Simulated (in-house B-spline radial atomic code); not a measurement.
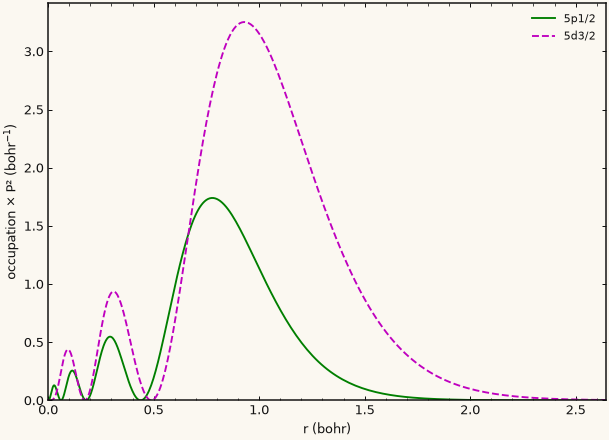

The polonium ion Po¹¹⁺ in the configuration [Kr] 4d10 4f14 5s2 5p5 5d6 (5p1/2: 1, 5p3/2: 4, 5d3/2: 2.4, 5d5/2: 3.6). Method: Dirac-Hartree-Fock, average of configuration, Fermi nucleus, basis-set limit; computed with an in-house B-spline radial code.

The plot shows the radial probability densities P² (large components) of 5p1/2 and 5d3/2, each times its occupation.

Q: What does the plot show?

Answer: 5p1/2: outer maximum at 0.778 bohr, ⟨r⟩ = 0.833 bohr, 3 nodes, eigenvalue −324.2 eV; 5d3/2: outer maximum at 0.930 bohr, ⟨r⟩ = 1.02 bohr, 2 nodes, eigenvalue −213.4 eV.

Time and hardware: the run behind this took 1.1 s of wall time on one thread (processor not recorded).
